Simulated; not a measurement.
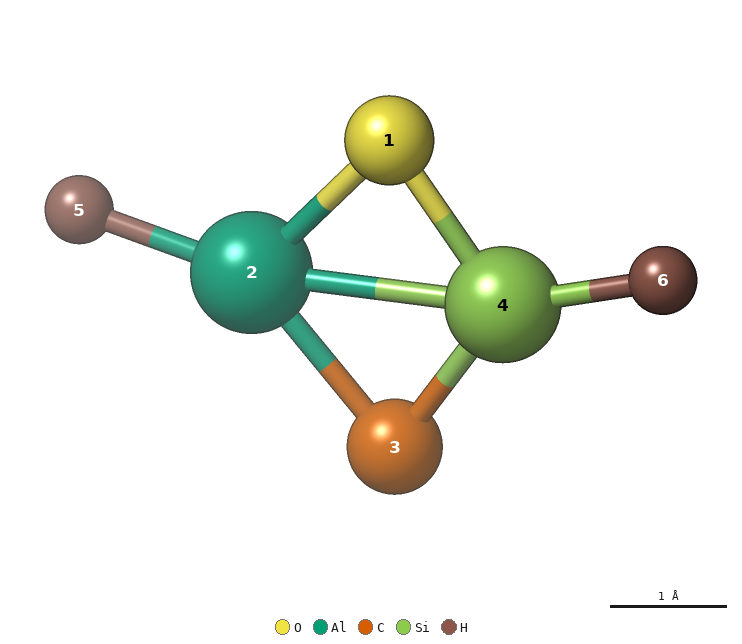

Orthographic view. Atoms fade into the background with distance from the viewer. Charge −1, singlet. The computed structure is the end point of a PBE-D4/def2-SVPD optimisation. No frequency run is at hand to confirm it as a minimum.

List all interatomic distances (Å) as a matrix.

| atom | O1 | Al2 | C3 | Si4 | H5 | H6 |
| --- | --- | --- | --- | --- | --- | --- |
| O1 | 0.00 |  |  |  |  |  |
| Al2 | 1.89 | 0.00 |  |  |  |  |
| C3 | 2.87 | 1.96 | 0.00 |  |  |  |
| Si4 | 1.75 | 2.30 | 1.77 | 0.00 |  |  |
| H5 | 3.03 | 1.63 | 3.43 | 3.90 | 0.00 |  |
| H6 | 2.69 | 3.80 | 3.10 | 1.53 | 5.35 | 0.00 |

Time and hardware: the calculation behind this (6 atoms in its input) took 18 s of wall time on 2 threads of Arm Neoverse V2. The host was shared, and the program was a development build.
